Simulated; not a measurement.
# Run report: AlSi2NH10O, geometry relaxation (part 1 of 2)

AlSi2NH10O, computed with RKS revPBE/def2-SVP.

The input holds or restrains some coordinates. It belongs to a series of runs on one base structure; here: pulled along the bonds that form and break, towards end B. Figures and captions count atoms from 1; the log counts them from 0 in places.

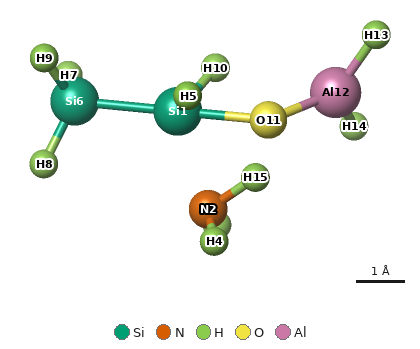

Fig. 1: The starting structure (ball-and-stick view, seen on its broad side; atoms are numbered from 1 in the order of the input). Sticks mark near contacts. Bond lengths as drawn: Al–H 1.56 Å, Al–O 1.78 Å, H–N 1.06 to 1.29 Å, H–Si 1.46 Å, O–Si 1.98 Å and Si–Si 2.22 Å.

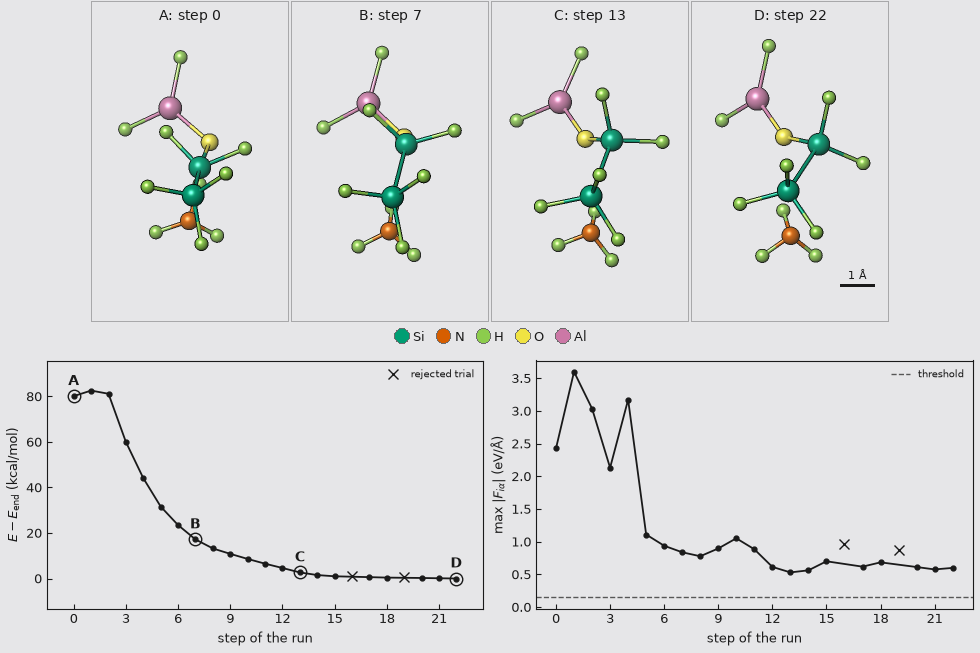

Fig. 2: Frames of the restrained relaxation (ball-and-stick view, seen at an oblique angle) above the curves, on which the letters mark them (the first geometry is step 0 here and step 1 in the log).

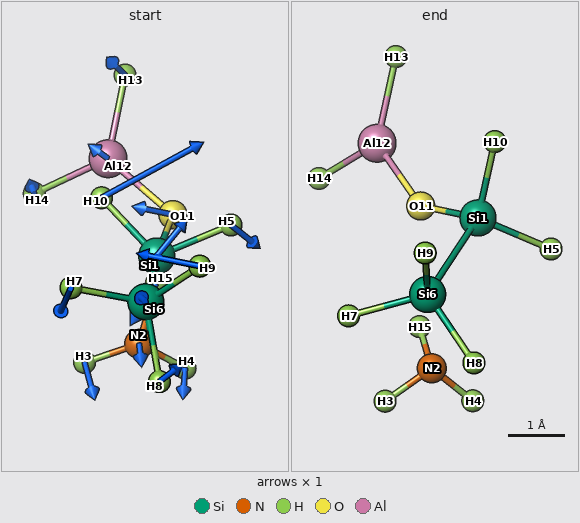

Fig. 3: Before (left) and after (right) the restrained relaxation, at one scale (ball-and-stick view, seen at an oblique angle). The blue arrows give the displacements, at true length. The atom that moves furthest after the best rigid fit is H10 (2.21 Å). By element the largest moves are H 2.21 Å, Si 0.90 Å, O 0.85 Å, N 0.51 Å, Al 0.51 Å. Among the contacts that change: Si1–O11 1.980 → 1.689 Å, N2–H15 1.291 → 1.045 Å, Si1–Si6 2.218 → 2.369 Å, Si1–H10 1.459 → 1.518 Å. Among the angles that change: Si6–Si1–O11 176.6° → 113.7°, H5–Si1–O11 67.2° → 109.2°, H10–Si1–O11 72.8° → 107.3°. The energy falls by 80.1 kcal/mol in 22 geometry steps. The largest force component goes from 2.4 to 0.6 eV/Å. The line search rejected the trial steps at points 16, 19 (counted from 0) and went back. (Atoms are counted from 1 in the order of the input.)

The input and output of the run follow.

### Input file
```yaml
crystal:
  periodic: [false, false, false]
  atoms:
    - { symbol: Si, position_ang: [0.0, 0.0, 0.0] }
    - { symbol: "N", position_ang: [0.0, 0.0, 2.17] }
    - { symbol: H, position_ang: [-0.877, -0.2713, 2.7] }
    - { symbol: H, position_ang: [0.877, 0.2713, 2.7] }
    - { symbol: H, position_ang: [1.3768, 0.0, -0.4862] }
    - { symbol: Si, position_ang: [-1.0456, 1.8115, -0.7393] }
    - { symbol: H, position_ang: [-2.4302, 1.478, -1.0607] }
    - { symbol: H, position_ang: [-1.0215, 2.8436, 0.2931] }
    - { symbol: H, position_ang: [-0.3743, 2.3069, -1.9374] }
    - { symbol: H, position_ang: [-0.6877, -1.1914, -0.4862] }
    - { symbol: O, position_ang: [1.0334, -1.5693, 0.6243] }
    - { symbol: Al, position_ang: [0.4294, -3.2434, 0.654] }
    - { symbol: H, position_ang: [1.0262, -4.3053, -0.3206] }
    - { symbol: H, position_ang: [-0.6967, -3.6487, 1.6546] }
    - { symbol: H, position_ang: [0.6708, -1.0187, 1.7475] }
basis:
  gaussian: { orbitals: def2-SVP }
hamiltonian:
  xc: revpbe
relax:
  f_tol: 0.15
  max_steps: 25
  restrain:
    - { distance: [0, 10], at: 1.68, k: 30.0 }
    - { distance: [14, 1], at: 1.06, k: 30.0 }
    - { distance: [0, 1], at: 3.02, k: 30.0 }
    - { distance: [14, 10], at: 2.21, k: 30.0 }
```

Run as:
```bash
dft run input.yaml --threads 4 --pin off --max-ram 5120MiB --backend cpu --events-out ev --progress --plain --runs-dir out
```

### What the program printed
```
The last accepted step is kept in [file] (removed where the run ends without a failure and the disk answers)
Engine: dft, aarch64-unknown-linux-gnu
Functional definition: revPBE
  parameter kappa = 1.245
  parameter beta = 0.06672455060314922
  exchange = pbe_x(kappa = kappa, mu = beta*pi^2/3)
  correlation = pbe_c(beta = beta)
1480 factors; their error is unknown
mean field evaluation 1: about -26023.0401 eV, gradient 7.5e1 eV
mean field evaluation 2: about -25888.8033 eV, gradient 2.0e2 eV
mean field evaluation 4: about -26033.3778 eV, gradient 2.4e1 eV
mean field evaluation 8: about -26034.6692 eV, gradient 4.0e-1 eV
mean field evaluation 16: about -26034.5730 eV, gradient 6.3e-4 eV
mean field -26034.57301349 eV, -956.7529113782 hartree, gradient 2.6e-5 eV, S^2 0.000000; 0 other end points of the search recorded, 0 dependent functions left out
the calculation of the forces begins
reference -26034.57307803 eV, -956.7529137500 hartree; 33, 33 occupied and 99, 99 virtual orbitals, 1480 factors
relax step   1: F+E_penalty+E_count = -26034.57301349 eV  Δ(F+E_penalty+E_count) = +0.000e0 eV  max|allowed force component| = 2.428e0 eV/Å  E_restraint = 25.34299287 eV  max|allowed force component, restraints' pulls added| = 2.527e1 eV/Å  Δτ_max = 0.0000 Å  (31 SCF iters, accepted)
  distance Si 0 - O 10 = 1.9800 Å
  distance H 14 - N 1 = 1.2908 Å
  distance Si 0 - N 1 = 2.1700 Å
  distance H 14 - O 10 = 1.3024 Å
these checks for a lower state are left out or cut short: starts, cluster_reference, orbital_swaps, neighbouring_geometries, increment
1480 factors; their error is unknown
mean field -26034.46697541 eV, -956.7490145508 hartree, gradient 1.2e-5 eV, S^2 0.000000; 0 other end points of the search recorded, 0 dependent functions left out
[... from here on the field's lines of each further geometry are left out, up to the last ...]
relax step   2: F+E_penalty+E_count = -26034.46697541 eV  Δ(F+E_penalty+E_count) = +1.060e-1 eV  max|allowed force component| = 3.599e0 eV/Å  E_restraint = 10.04004498 eV  max|allowed force component, restraints' pulls added| = 1.641e1 eV/Å  Δτ_max = 0.1938 Å  (35 SCF iters, accepted)
relax step   3: F+E_penalty+E_count = -26034.52785864 eV  Δ(F+E_penalty+E_count) = -6.088e-2 eV  max|allowed force component| = 3.036e0 eV/Å  E_restraint = 2.33116291 eV  max|allowed force component, restraints' pulls added| = 5.971e0 eV/Å  Δτ_max = 0.1947 Å  (36 SCF iters, accepted)
relax step   4: F+E_penalty+E_count = -26035.44653524 eV  Δ(F+E_penalty+E_count) = -9.187e-1 eV  max|allowed force component| = 2.131e0 eV/Å  E_restraint = 0.14443405 eV  max|allowed force component, restraints' pulls added| = 1.693e0 eV/Å  Δτ_max = 0.1946 Å  (36 SCF iters, accepted)
relax step   5: F+E_penalty+E_count = -26036.13592471 eV  Δ(F+E_penalty+E_count) = -6.894e-1 eV  max|allowed force component| = 3.172e0 eV/Å  E_restraint = 0.01532588 eV  max|allowed force component, restraints' pulls added| = 2.615e0 eV/Å  Δτ_max = 0.1992 Å  (31 SCF iters, accepted)
relax step   6: F+E_penalty+E_count = -26036.67705026 eV  Δ(F+E_penalty+E_count) = -5.411e-1 eV  max|allowed force component| = 1.110e0 eV/Å  E_restraint = 0.00956207 eV  max|allowed force component, restraints' pulls added| = 9.060e-1 eV/Å  Δτ_max = 0.1950 Å  (30 SCF iters, accepted)
relax step   7: F+E_penalty+E_count = -26037.03001364 eV  Δ(F+E_penalty+E_count) = -3.530e-1 eV  max|allowed force component| = 9.381e-1 eV/Å  E_restraint = 0.00683375 eV  max|allowed force component, restraints' pulls added| = 7.765e-1 eV/Å  Δτ_max = 0.2000 Å  (30 SCF iters, accepted)
relax step   8: F+E_penalty+E_count = -26037.30301552 eV  Δ(F+E_penalty+E_count) = -2.730e-1 eV  max|allowed force component| = 8.385e-1 eV/Å  E_restraint = 0.00786383 eV  max|allowed force component, restraints' pulls added| = 6.678e-1 eV/Å  Δτ_max = 0.1949 Å  (29 SCF iters, accepted)
relax step   9: F+E_penalty+E_count = -26037.47518773 eV  Δ(F+E_penalty+E_count) = -1.722e-1 eV  max|allowed force component| = 7.779e-1 eV/Å  E_restraint = 0.01030188 eV  max|allowed force component, restraints' pulls added| = 2.874e-1 eV/Å  Δτ_max = 0.1948 Å  (29 SCF iters, accepted)
relax step  10: F+E_penalty+E_count = -26037.57808777 eV  Δ(F+E_penalty+E_count) = -1.029e-1 eV  max|allowed force component| = 8.968e-1 eV/Å  E_restraint = 0.01312809 eV  max|allowed force component, restraints' pulls added| = 3.519e-1 eV/Å  Δτ_max = 0.1990 Å  (29 SCF iters, accepted)
relax step  11: F+E_penalty+E_count = -26037.67465166 eV  Δ(F+E_penalty+E_count) = -9.656e-2 eV  max|allowed force component| = 1.052e0 eV/Å  E_restraint = 0.01237846 eV  max|allowed force component, restraints' pulls added| = 4.718e-1 eV/Å  Δτ_max = 0.1995 Å  (28 SCF iters, accepted)
relax step  12: F+E_penalty+E_count = -26037.76525344 eV  Δ(F+E_penalty+E_count) = -9.060e-2 eV  max|allowed force component| = 8.845e-1 eV/Å  E_restraint = 0.01556701 eV  max|allowed force component, restraints' pulls added| = 5.020e-1 eV/Å  Δτ_max = 0.1985 Å  (26 SCF iters, accepted)
relax step  13: F+E_penalty+E_count = -26037.84733149 eV  Δ(F+E_penalty+E_count) = -8.208e-2 eV  max|allowed force component| = 6.148e-1 eV/Å  E_restraint = 0.01182580 eV  max|allowed force component, restraints' pulls added| = 3.876e-1 eV/Å  Δτ_max = 0.1977 Å  (27 SCF iters, accepted)
relax step  14: F+E_penalty+E_count = -26037.93199832 eV  Δ(F+E_penalty+E_count) = -8.467e-2 eV  max|allowed force component| = 5.308e-1 eV/Å  E_restraint = 0.00914869 eV  max|allowed force component, restraints' pulls added| = 1.918e-1 eV/Å  Δτ_max = 0.2000 Å  (27 SCF iters, accepted)
relax step  15: F+E_penalty+E_count = -26037.98193240 eV  Δ(F+E_penalty+E_count) = -4.993e-2 eV  max|allowed force component| = 5.626e-1 eV/Å  E_restraint = 0.00795633 eV  max|allowed force component, restraints' pulls added| = 1.612e-1 eV/Å  Δτ_max = 0.2000 Å  (27 SCF iters, accepted)
relax step  16: F+E_penalty+E_count = -26038.00521390 eV  Δ(F+E_penalty+E_count) = -2.328e-2 eV  max|allowed force component| = 7.008e-1 eV/Å  E_restraint = 0.00661466 eV  max|allowed force component, restraints' pulls added| = 2.781e-1 eV/Å  Δτ_max = 0.1946 Å  (28 SCF iters, accepted)
relax step  17: F+E_penalty+E_count = -26038.00335370 eV  Δ(F+E_penalty+E_count) = +1.860e-3 eV  max|allowed force component| = 9.590e-1 eV/Å  E_restraint = 0.00519038 eV  max|allowed force component, restraints' pulls added| = 7.222e-1 eV/Å  Δτ_max = 0.1955 Å  (28 SCF iters, rejected (line search))
relax step  18: F+E_penalty+E_count = -26038.02156553 eV  Δ(F+E_penalty+E_count) = -1.635e-2 eV  max|allowed force component| = 6.186e-1 eV/Å  E_restraint = 0.00588640 eV  max|allowed force component, restraints' pulls added| = 1.269e-1 eV/Å  Δτ_max = 0.0977 Å  (29 SCF iters, accepted)
relax step  19: F+E_penalty+E_count = -26038.03031348 eV  Δ(F+E_penalty+E_count) = -8.748e-3 eV  max|allowed force component| = 6.846e-1 eV/Å  E_restraint = 0.00474484 eV  max|allowed force component, restraints' pulls added| = 2.129e-1 eV/Å  Δτ_max = 0.0955 Å  (30 SCF iters, accepted)
relax step  20: F+E_penalty+E_count = -26038.02487791 eV  Δ(F+E_penalty+E_count) = +5.436e-3 eV  max|allowed force component| = 8.679e-1 eV/Å  E_restraint = 0.00323559 eV  max|allowed force component, restraints' pulls added| = 5.266e-1 eV/Å  Δτ_max = 0.1463 Å  (28 SCF iters, rejected (line search))
relax step  21: F+E_penalty+E_count = -26038.03740840 eV  Δ(F+E_penalty+E_count) = -7.095e-3 eV  max|allowed force component| = 6.130e-1 eV/Å  E_restraint = 0.00532738 eV  max|allowed force component, restraints' pulls added| = 1.113e-1 eV/Å  Δτ_max = 0.0732 Å  (30 SCF iters, accepted)
relax step  22: F+E_penalty+E_count = -26038.04287824 eV  Δ(F+E_penalty+E_count) = -5.470e-3 eV  max|allowed force component| = 5.763e-1 eV/Å  E_restraint = 0.00551288 eV  max|allowed force component, restraints' pulls added| = 4.908e-2 eV/Å  Δτ_max = 0.0734 Å  (30 SCF iters, accepted)
the calculation of the forces begins
reference -26038.04765161 eV, -956.8806019739 hartree; 33, 33 occupied and 99, 99 virtual orbitals, 1480 factors
relax step  23: F+E_penalty+E_count = -26038.04758463 eV  Δ(F+E_penalty+E_count) = -4.706e-3 eV  max|allowed force component| = 5.998e-1 eV/Å  E_restraint = 0.00531016 eV  max|allowed force component, restraints' pulls added| = 6.860e-2 eV/Å  Δτ_max = 0.1097 Å  (29 SCF iters, accepted)
  distance Si 0 - O 10 = 1.6895 Å
  distance H 14 - N 1 = 1.0448 Å
  distance Si 0 - N 1 = 3.0229 Å
  distance H 14 - O 10 = 2.2149 Å
1480 factors; their error is unknown
mean field evaluation 192: about -26038.0476 eV, gradient 2.3e-2 eV
mean field -26038.04758463 eV, -956.8805995124 hartree, gradient 1.1e-5 eV, S^2 0.000000; 1 other end points of the search recorded, 0 dependent functions left out
the calculation of the forces begins
reference -26038.04765161 eV, -956.8806019739 hartree; 33, 33 occupied and 99, 99 virtual orbitals, 1480 factors
Total energy: -26038.04765161 eV, -956.8806019739 hartree
Atom 0 at     0.597990    -0.364295    -0.541581 Å, force     0.091525     0.208187    -0.273733 eV/Å
Atom 1 at     0.023081     0.497603     2.298185 Å, force     0.089221    -0.488283     0.088019 eV/Å
Atom 2 at    -0.816767     0.635984     2.878172 Å, force     0.038987     0.009469    -0.012136 eV/Å
Atom 3 at     0.812492     0.885011     2.836729 Å, force    -0.062824    -0.045275    -0.032668 eV/Å
Atom 4 at     1.942288     0.166052    -0.103614 Å, force    -0.004059    -0.003734     0.009678 eV/Å
Atom 5 at    -1.038582     1.346105    -0.438973 Å, force    -0.014885    -0.001225     0.043508 eV/Å
Atom 6 at    -2.244861     0.903893     0.351118 Å, force    -0.003976     0.007601    -0.007887 eV/Å
Atom 7 at    -0.484314     2.625905     0.130997 Å, force    -0.009681    -0.016801    -0.011392 eV/Å
Atom 8 at    -1.546116     1.677505    -1.830382 Å, force     0.014571    -0.019146    -0.000723 eV/Å
Atom 9 at     0.768329    -0.824404    -1.978340 Å, force     0.009905    -0.000770     0.015232 eV/Å
Atom 10 at     0.213119    -1.727457     0.379271 Å, force    -0.049362    -0.276734     0.078019 eV/Å
Atom 11 at     0.023244    -3.447953     0.403170 Å, force    -0.032077    -0.011934    -0.038455 eV/Å
Atom 12 at     0.431628    -4.322433    -0.875550 Å, force    -0.014559     0.035451     0.048770 eV/Å
Atom 13 at    -0.570482    -4.052809     1.758294 Å, force     0.027078     0.003377    -0.017315 eV/Å
Atom 14 at     0.169551    -0.535508     2.245603 Å, force    -0.079864     0.599818     0.111081 eV/Å
Dipole moment:     0.099133    -0.184675     0.511663 e Å
```

### Trajectory as extended XYZ (Å, eV, eV/Å), 23 frames, from step=1 to step=23
```
15
Properties=species:S:1:pos:R:3:forces:R:3 step=1 energy=-26034.57301
Si    0.0000    0.0000    0.0000    1.5556  -1.6666   1.8994
N     0.0000    0.0000    2.1700    0.8964  -1.1025  -0.8853
H    -0.8770   -0.2713    2.7000    1.3555   0.6557  -0.2363
H     0.8770    0.2713    2.7000   -1.6432   0.6027  -0.1085
H     1.3768    0.0000   -0.4862    0.7383   1.4151  -0.9450
Si   -1.0456    1.8115   -0.7393   -0.6901   0.8462   0.2400
H    -2.4302    1.4780   -1.0607   -0.9417  -0.0453  -0.2551
H    -1.0215    2.8436    0.2931   -0.0727   0.8507   0.5295
H    -0.3743    2.3069   -1.9374    0.4150   0.2708  -0.7628
H    -0.6877   -1.1914   -0.4862   -1.6784  -0.0964  -0.9459
O     1.0334   -1.5693    0.6243    0.5943  -2.4281   2.0779
Al    0.4294   -3.2434    0.6540    0.6198   1.0392  -0.2343
H     1.0262   -4.3053   -0.3206    0.2480  -0.3465  -0.3590
H    -0.6967   -3.6487    1.6546   -0.4791  -0.1165   0.4637
H     0.6708   -1.0187    1.7475   -0.9177   0.1214  -0.4784
15
Properties=species:S:1:pos:R:3:forces:R:3 step=2 energy=-26034.46697
Si    0.0586   -0.0820   -0.1620    1.0252  -1.3264   2.0345
N     0.0143   -0.0226    2.3249    1.9758  -2.3506  -3.5988
H    -0.8805   -0.2685    2.7413    0.2744   0.1884   0.9744
H     0.8793    0.2940    2.7461   -0.4642   1.3210   1.4288
H     1.4209    0.0233   -0.5228    1.6753   1.5223  -1.4332
Si   -1.0520    1.8183   -0.7385   -0.3552   0.3503   0.4160
H    -2.4449    1.4787   -1.0645   -0.7275  -0.0116  -0.1910
H    -1.0231    2.8574    0.3008   -0.0316   0.6166   0.4072
H    -0.3695    2.3108   -1.9474    0.2685   0.2431  -0.5772
H    -0.7282   -1.2159   -0.5201   -2.0237  -0.5470  -1.3425
O     1.0434   -1.5948    0.4700   -0.1248  -1.4719   1.6966
Al    0.4349   -3.2435    0.6464    0.4966   0.8586  -0.3696
H     1.0300   -4.3127   -0.3271    0.2394  -0.4248  -0.2500
H    -0.7024   -3.6483    1.6608   -0.3048  -0.0184   0.3594
H     0.5997   -0.9310    1.9051   -1.9232   1.0502   0.4453
15
Properties=species:S:1:pos:R:3:forces:R:3 step=3 energy=-26034.52786
Si    0.1171   -0.1697   -0.2976    0.4307  -0.6385   1.9378
N     0.0342   -0.0465    2.4360    0.8220  -0.9282  -3.0361
H    -0.8852   -0.2675    2.7737   -0.1921   0.3212   1.2883
H     0.8836    0.3302    2.7924    0.0216   1.8128   1.9048
H     1.4678    0.0547   -0.5591    2.1711   1.7552  -1.6177
Si   -1.0527    1.8154   -0.7293    0.0036  -0.1792   0.3030
H    -2.4553    1.4790   -1.0668   -0.5269   0.0279  -0.1202
H    -1.0229    2.8665    0.3079    0.0029   0.4502   0.3396
H    -0.3672    2.3143   -1.9542    0.1104   0.2078  -0.3561
H    -0.7743   -1.2349   -0.5538   -2.3226  -0.7688  -1.5087
O     1.0393   -1.6117    0.3173   -0.1982  -1.2107   1.6872
Al    0.4411   -3.2334    0.6373    0.2700   0.4315  -0.5027
H     1.0343   -4.3215   -0.3296    0.2181  -0.3888  -0.1177
H    -0.7051   -3.6463    1.6661   -0.0878   0.1233   0.2528
H     0.5259   -0.8652    2.0728   -0.7227  -1.0158  -0.4544
15
Properties=species:S:1:pos:R:3:forces:R:3 step=4 energy=-26035.44653
Si    0.1915   -0.2756   -0.3981    0.3267  -0.2658   1.2591
N     0.0399   -0.0529    2.5424    1.6871  -0.9037  -2.1314
H    -0.9077   -0.2252    2.8574    0.1445   0.5792   1.0107
H     0.8719    0.4404    2.8939   -1.2996   0.6670   0.9077
H     1.5638    0.1621   -0.6900    0.5487   0.9298  -1.1872
Si   -1.0385    1.7825   -0.7107    0.0949  -0.2197   0.1794
H    -2.4704    1.4844   -1.0674   -0.1234   0.0288   0.0230
H    -1.0184    2.8757    0.3184    0.0421   0.0782   0.1043
H    -0.3714    2.3208   -1.9595   -0.0342   0.0472  -0.0351
H    -0.8981   -1.2478   -0.6839   -0.9611   0.0301  -1.1978
O     1.0342   -1.6481    0.2437   -0.1096  -0.6178   1.3961
Al    0.4367   -3.2478    0.6036   -0.0228  -0.0404  -0.3621
H     1.0528   -4.3571   -0.3352    0.1539  -0.2945  -0.0392
H    -0.6996   -3.6315    1.6782    0.1011   0.1913   0.0825
H     0.4940   -0.9166    2.2202   -0.5483  -0.2099  -0.0102
15
Properties=species:S:1:pos:R:3:forces:R:3 step=5 energy=-26036.13592
Si    0.2475   -0.3417   -0.4127   -0.1144   0.3524   0.3782
N     0.0663   -0.0392    2.5722   -1.4467  -3.1724  -3.0021
H    -0.8764   -0.1598    2.9327    0.2078   0.4860   0.6806
H     0.7766    0.4876    2.9431    1.6912   2.2703   1.9520
H     1.5822    0.2471   -0.8603   -0.2841  -0.0494  -0.7086
Si   -1.0188    1.7422   -0.6845    0.0524  -0.0459   0.2508
H    -2.4684    1.4846   -1.0507    0.0512  -0.0474   0.1073
H    -1.0062    2.8651    0.3291    0.0545  -0.0662   0.0366
H    -0.3815    2.3153   -1.9462   -0.0224  -0.1023   0.0883
H    -0.9602   -1.2039   -0.8680    0.2882   0.2358  -0.7899
O     1.0210   -1.6700    0.3149   -0.1240  -0.2541   0.8966
Al    0.4200   -3.2854    0.5656   -0.0250  -0.0949  -0.0691
H     1.0767   -4.4035   -0.3444    0.0599  -0.1653  -0.0417
H    -0.6869   -3.6152    1.6876    0.0870   0.0949  -0.0269
H     0.4887   -0.9601    2.3346   -0.4757   0.5583   0.2479
```

Timing: the revPBE/def2-SVP relaxation behind this (15 atoms in its input) needed 34 s of wall time on 4 threads of Arm Neoverse V2, with a peak memory of 0.19 GiB. The host was shared with other jobs. The program was a development build.
